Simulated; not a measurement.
# Stretching a chain: linear Se chain

Runs of a linear Se chain, by RPBE; each point is a run of its own.

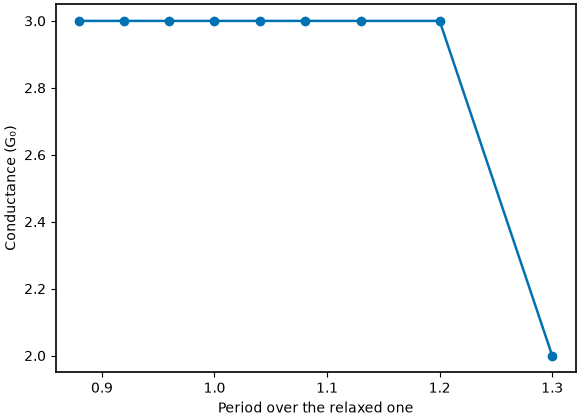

At the relaxed period the conductance is 3.00 G₀; squeezed to 0.88 of it the chain has 3.00 and drawn out to 1.30 it has 2.00. The sizes of the chain's magnetic moments add up to 0.0 μB a cell at 0.88 and 1.2 at 1.3. They change most between 1.2 and 1.3, from 0.0 to 1.2 μB, where the conductance goes from 3.00 to 2.00 G₀; runs started from other moments may change elsewhere. The atoms stay evenly spaced along the axis here, where a real chain might bend, pair up or break. The values count the open channels of a perfect chain, without contacts.

Values given without a source come from calculations.

Wall times in the study that this comes from, which may hold more runs than are used here (SCF and transmission, RPBE, spin-polarised, Se, 1 atom, cutoff 420 eV), all on 4 threads of Arm Neoverse V2, shared host:

| k-mesh | wall time |
| --- | --- |
| 1×1×39 | 16 s |
| 1×1×37 | 15 s |
| 1×1×35 | 14 s |
| 1×1×34 | 14 s |
| 1×1×33 | 19 s |
| 1×1×32 | 18 s |
| 1×1×30 | 16 s |
| 1×1×28 | 11 s |
| 1×1×26 | 12 s |
